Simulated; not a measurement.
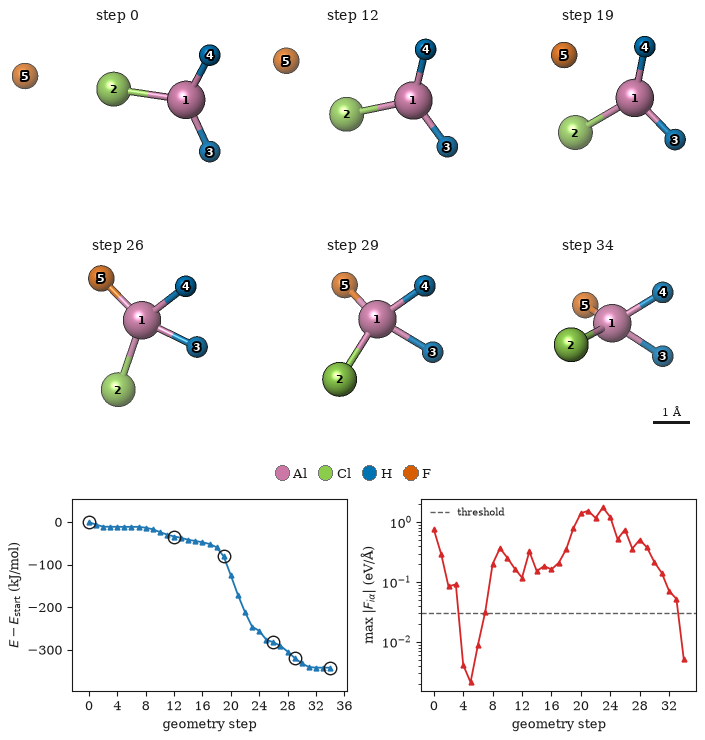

Frames of a relaxation of AlH2ClF (multiplicity 2), marked on the history of the run. A ball-and-stick model, seen at a tilt.

The run was meant to prepare an end point of a later path (reaction) calculation, from a guessed geometry; whether the relaxed structure still is that end point isn't judged here.

Method: UKS PBE-D4/6-31G*. Settings: collinear spin; force threshold 0.03 eV/Å; at most 50 steps.

Question: What happens along the run?

Answer: After 34 geometry steps the energy has fallen by 341.7 kJ/mol. The largest force component goes from 0.76 to 0.0051 eV/Å. The forces were under the threshold at step 4 (counted from 0), but the run went on from there. F5 moves most after the best rigid fit: 2.51 Å. By element the largest moves are F 2.51 Å, Cl 2.13 Å, Al 1.34 Å, H 1.00 Å. Some distances before and after: Al1–F5 4.893 → 1.664 Å, Al1–H3 1.595 → 1.695 Å, Al1–Cl2 2.201 → 2.107 Å. New bonds form, among them: Al1–F5 (4.89 → 1.66 Å). Bond angles that change, for instance: H3–Al1–H4 126.7° → 67.6°, Cl2–Al1–H3 116.7° → 113.8°. Cost: 110 s on 1 thread of Arm Neoverse V1, on a shared host, peak memory 0.15 GiB. From step 0 to 12: F5 moves most (0.97 Å), energy −33.9 kJ/mol. From step 12 to 19: F5 moves most (1.31 Å), energy −46.7 kJ/mol. From step 19 to 26: Al1 moves most (0.70 Å), energy −201.6 kJ/mol. From step 26 to 29: H atoms move most (0.54 Å), energy −36.6 kJ/mol. From step 29 to 34: H3 moves most (0.51 Å), energy −22.9 kJ/mol.

```tsv
step	E − E(0), kJ/mol	largest force component, eV/Å
0	0.00	0.7566
1	-5.95	0.2954
2	-10.92	0.0845
3	-11.06	0.0916
4	-11.24	0.0041
5	-11.24	0.0021
6	-11.24	0.0088
7	-11.27	0.0318
8	-13.25	0.2003
9	-16.88	0.3681
10	-23.51	0.2549
11	-29.29	0.1681
13	-36.92	0.3250
14	-41.67	0.1526
15	-44.38	0.1850
16	-47.37	0.1625
18	-59.14	0.3503
19	-80.65	0.7993
20	-124.86	1.4108
21	-170.77	1.5556
23	-245.36	1.7635
24	-255.22	1.2238
25	-275.99	0.5206
26	-282.28	0.7542
28	-303.80	0.5083
29	-318.87	0.3788
30	-331.57	0.2155
31	-340.13	0.1424
33	-341.73	0.0523
34	-341.75	0.0051
```

Limits of the set-up: the start holds two separate molecules, 2.7 Å apart at their closest, whose relative position is a soft coordinate.
